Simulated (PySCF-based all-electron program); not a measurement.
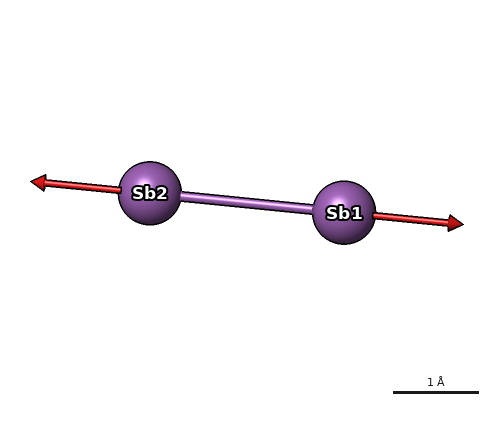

Arrows show the forces on the atoms, 0.3 Å of arrow for 1 eV/Å; forces under a tenth of the largest aren't drawn. Level of theory: PBE, all-electron, scalar-relativistic (Koelling-Harmon), large uncontracted Gaussian sets (PySCF-based all-electron program).

### Which bond do the forces act along most?

Sb1–Sb2, now 2.342 Å: the forces push its atoms apart, so a first step downhill lengthens it.

List the force components in the frame of the picture (x right, y up, z towards the viewer), in eV/Å.

```csv
atom,Fx,Fy,Fz
Sb1,3.63,−0.36,0.54
Sb2,−3.63,0.36,−0.54
```
